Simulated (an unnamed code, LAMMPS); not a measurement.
# Convergence of a linear-scaling basis for ionic liquid EMIM+ methanesulfonate at 350 K (189 atoms), part 4 of 4

Aim: test how closely localised support functions follow the reference on ionic liquid EMIM+ methanesulfonate at 350 K (189 atoms), and at what cost. A setting counts as converged where the r.m.s. difference of forces stays under 1 % of the r.m.s. force.

unnamed code; Kohn-Sham DFT, PBE+D4, PAW (set soft_2), plane waves.

The cell: 49 C, 14 N, 98 H, 7 S and 21 O. The network of contacts between molecules at the start is that of the classical potential that made the cell. The density was typed from a rule of thumb and may lie off the real one at this temperature. Sampling is at Γ alone, for a cell whose shortest periodic width is 12 Å.

So far. Step 13 (Support functions medium, radius 5.11 Å): Forces differ from the reference by 0.45 meV/Å r.m.s., 0.04 % of their size, well within a tolerance of 1 %; the energy by -0.40 meV/atom. It took 11 times the reference's time (shared host, so rough).

**17. Structure statistics**

Bonds and neighbours are counted at the geometry of the runs.

Density 1.23 g/cm³, 10.33 Å³ an atom.

g(r), total and by pair (bins of 0.2 Å):

| r (Å) | total | H-H | H-C | H-O | H-N | H-S | C-C |
| --- | --- | --- | --- | --- | --- | --- | --- |
| 1.00 | 2.26 | 0.00 | 8.40 | 0.00 | 0.00 | 0.00 | 0.00 |
| 1.20 | 1.36 | 0.00 | 4.96 | 0.00 | 0.00 | 0.00 | 0.00 |
| 1.40 | 1.55 | 0.00 | 0.00 | 0.00 | 0.00 | 0.00 | 2.72 |
| 1.60 | 0.30 | 0.69 | 0.00 | 0.00 | 0.00 | 0.00 | 1.67 |
| 1.80 | 0.86 | 2.84 | 0.00 | 0.00 | 0.00 | 0.00 | 0.00 |
| 2.00 | 0.34 | 0.20 | 0.11 | 0.00 | 3.00 | 0.00 | 0.00 |
| 2.20 | 1.25 | 0.49 | 1.52 | 0.23 | 5.01 | 0.67 | 1.70 |
| 2.40 | 0.99 | 1.08 | 0.19 | 1.36 | 0.10 | 3.62 | 1.75 |
| 2.60 | 0.98 | 1.19 | 0.53 | 2.18 | 0.67 | 0.00 | 1.31 |
| 2.80 | 0.90 | 0.95 | 1.11 | 2.28 | 0.58 | 0.29 | 0.08 |
| 3.00 | 0.82 | 0.93 | 0.86 | 1.64 | 0.32 | 1.48 | 0.21 |
| 3.20 | 1.01 | 0.90 | 1.54 | 0.73 | 1.14 | 0.89 | 0.37 |
| 3.40 | 0.99 | 0.93 | 1.20 | 1.09 | 0.95 | 0.79 | 0.56 |
| 3.60 | 0.89 | 0.78 | 0.80 | 0.91 | 0.78 | 1.30 | 1.34 |
| 3.80 | 0.99 | 1.23 | 0.82 | 0.91 | 1.10 | 2.12 | 0.80 |
| 4.00 | 0.97 | 0.95 | 1.15 | 0.71 | 1.20 | 1.20 | 0.97 |
| 4.20 | 1.04 | 0.97 | 1.07 | 1.02 | 1.19 | 1.11 | 1.20 |
| 4.40 | 1.04 | 0.96 | 0.88 | 1.12 | 0.88 | 1.29 | 0.94 |
| 4.60 | 1.00 | 0.81 | 1.08 | 1.21 | 0.99 | 1.33 | 0.86 |
| 4.80 | 1.02 | 0.98 | 1.00 | 1.19 | 0.83 | 0.78 | 1.06 |
| 5.00 | 1.09 | 1.21 | 1.00 | 1.06 | 0.95 | 0.95 | 1.29 |
| 5.20 | 1.03 | 1.05 | 0.91 | 0.92 | 1.26 | 0.79 | 1.06 |
| 5.40 | 1.05 | 0.94 | 1.03 | 1.08 | 0.87 | 1.17 | 0.80 |
| 5.60 | 1.07 | 1.03 | 1.08 | 0.98 | 0.94 | 0.83 | 0.98 |
| 5.80 | 0.95 | 0.98 | 0.95 | 0.88 | 0.99 | 0.88 | 0.83 |
| 6.00 | 1.00 | 0.96 | 1.04 | 1.01 | 0.91 | 1.10 | 1.01 |

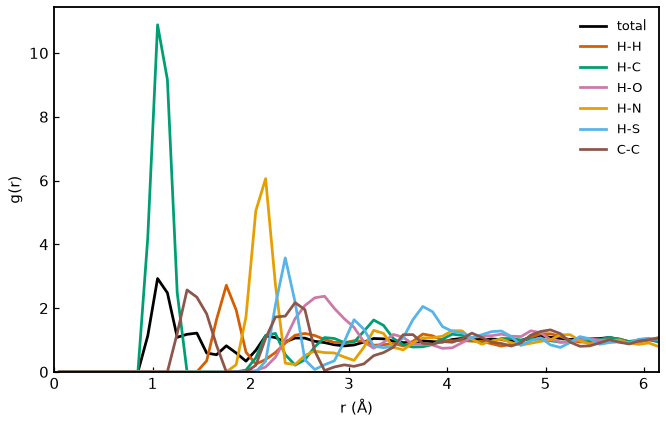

Pair distribution functions, lightly smoothed.

Bonds by pair of elements; cutoffs follow the first minimum of g(r), held within bounds set by covalent radii, and pairs that aren't listed don't count as bonded:

| pair A-B | cutoff (Å) | bonds | mean length (Å) | spread (Å) | shortest (Å) | B about A | A about B |
| --- | --- | --- | --- | --- | --- | --- | --- |
| H-C | 1.34 | 98 | 1.09 | 0.033 | 1.00 | 1 | 2 |
| C-C | 1.85 | 14 | 1.44 | 0.074 | 1.34 | 0.571 | 0.571 |
| C-N | 1.79 | 42 | 1.39 | 0.056 | 1.29 | 0.857 | 3 |
| C-S | 2.21 | 7 | 1.78 | 0.032 | 1.73 | 0.143 | 1 |
| O-S | 1.88 | 21 | 1.44 | 0.019 | 1.40 | 1 | 3 |

How many atoms have how many bonded neighbours:

| element | mean | 1 | 3 | 4 |
| --- | --- | --- | --- | --- |
| C | 3.57 | 0 | 21 | 28 |
| H | 1 | 98 | 0 | 0 |
| N | 3 | 0 | 14 | 0 |
| O | 1 | 21 | 0 | 0 |
| S | 4 | 0 | 0 | 7 |

Rings of the network by King's shortest-path rule, up to 12 atoms, one path for each pair of neighbours; H, halogens, alkali and alkaline-earth atoms are left out, and the last column divides by all other atoms, bonded or not:

| ring size (atoms) | rings | per network atom |
| --- | --- | --- |
| 5 | 7 | 0.077 |

By these cutoffs 57 % of C atoms have 4, all H atoms have 1, all N atoms have 3 and all O atoms have 1 bonded neighbour. All rings counted have 5 atoms.

Local excerpt of 10 atoms (numbers count through the whole input) about C24, which bears the longest force; x, y, z are measured from there.

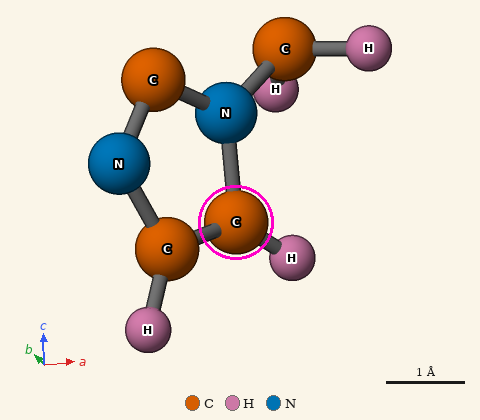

The atoms of the table, within 2.9 Å (arrows a, b, c point along x, y, z); some may hide others; the central atom is ringed.

| atom | x | y | z | distance (Å) | bonds | intrinsic-atomic-orbital charge (e) | Fx | Fy | Fz (eV/Å) |
| --- | --- | --- | --- | --- | --- | --- | --- | --- | --- |
| C24 | 0.00 | 0.00 | 0.00 | 0.00 | 3 | -0.14 | -3.81 | -1.66 | 4.58 |
| H34 | 0.78 | 0.24 | -0.58 | 1.00 | 1 | 0.23 | 2.48 | 1.06 | -2.24 |
| C23 | -1.10 | -0.81 | -0.10 | 1.37 | 3 | -0.09 | -0.26 | -0.97 | -3.38 |
| N25 | -0.04 | 0.31 | 1.38 | 1.42 | 3 | 0.00 | 1.17 | 1.54 | 0.20 |
| N22 | -1.72 | -0.89 | 1.09 | 2.22 | 3 | 0.01 | -2.32 | -2.46 | 0.04 |
| H33 | -1.49 | -1.38 | -1.03 | 2.27 | 1 | 0.21 | 0.64 | 0.87 | 1.61 |
| C27 | -1.10 | -0.20 | 2.01 | 2.30 | 3 | 0.05 | 1.55 | 0.69 | -0.33 |
| C26 | 0.95 | 1.23 | 1.97 | 2.50 | 4 | -0.39 | 1.42 | -0.62 | -1.43 |
| H37 | 1.00 | 2.09 | 1.24 | 2.63 | 1 | 0.18 | 0.27 | -0.57 | 1.05 |
| H36 | 1.95 | 0.68 | 2.03 | 2.89 | 1 | 0.18 | -1.15 | 0.79 | -0.23 |

The column of bonds counts only the pairs H-C within 1.34 Å, C-C within 1.85 Å, C-N within 1.79 Å, C-S within 2.21 Å, O-S within 1.88 Å; other neighbours, such as metal atoms beside each other in a compound, aren't counted, and periodic images can show an atom twice.

**18. Results**

```
free energy per atom                             : -198.2293 eV/atom
pressure                                         : 3.19 GPa
r.m.s. force component                           : 1.123 eV/Å
gap (highest filled to lowest empty level) : 2.957 eV
wall time of the 11 DFT runs                     : 16 min
```

Against plane waves at 750 eV, the forces differ by 0.55 meV/Å (0.049 %) with support functions medium, and by 0.43 meV/Å in the closest run (support functions high). At 189 atoms the fastest of the runs at a preset level, support functions low, takes 3.1 times the time of plane waves, in 12 SCF cycles against 10. Differences between support functions and plane waves include what basis error the plane-wave run still has. As the radius goes from 3.3 to 5.11 Å, the force difference goes from 0.58 to 0.45 meV/Å, and the time from 52 s to 2.9 min.

The highest filled and lowest empty levels differ by 2.96 eV (at Γ alone); a semilocal functional tends to put such gaps too low. In a disordered cell it changes from sample to sample and from frame to frame. By these cutoffs 57 % of C atoms have 4, all H atoms have 1, all N atoms have 3 and all O atoms have 1 bonded neighbour.

What to keep in mind: The force components of 1.1 eV/Å r.m.s. hold both thermal displacement and the mismatch between the potential that made the cell and DFT, above all in bond lengths inside molecules. The pressure of 3.2 GPa is that of one thermal frame, in which the classical model's bond lengths enter as well as the volume, without the kinetic term and with the strain of bonds inside molecules.

Wall times in the study that this comes from, which may hold more runs than are used here (H14C7SN2O3, 189 atoms), on shared hosts:

| program | run | level | k-mesh | cutoff | hardware | runs | wall time |
| --- | --- | --- | --- | --- | --- | --- | --- |
| unnamed code | SCF and DOS | PBE+D4 | 1×1×1 | 420 eV | 8 threads of Intel Xeon Platinum 8488C (Sapphire Rapids) | 1 | 13 s |
| unnamed code | SCF | PBE+D4 | 1×1×1 | 750 eV | 8 threads of Intel Xeon Platinum 8488C (Sapphire Rapids) | 1 | 16 s |
| unnamed code | SCF | PBE+D4, medium-accuracy support functions | 1×1×1 | 464 eV | 8 threads of Intel Xeon Platinum 8488C (Sapphire Rapids) | 7 | 52 s to 2.9 min each |
| unnamed code | SCF | PBE+D4, low-accuracy support functions | 1×1×1 | 420 eV | 8 threads of Intel Xeon Platinum 8488C (Sapphire Rapids) | 1 | 48 s |
| unnamed code | SCF | PBE+D4, high-accuracy support functions | 1×1×1 | 631 eV | 8 threads of Intel Xeon Platinum 8488C (Sapphire Rapids) | 1 | 4.2 min |

[Logs are printed without paths, hosts, clocks, repeated set-up lines and the standing remarks that a program may print on its own settings, such as how far it seeks lower states.]

[Hosts, paths, dates, database ids (printed as entryN), source tags and the programs' standing remarks are cut or masked in the printed files.]
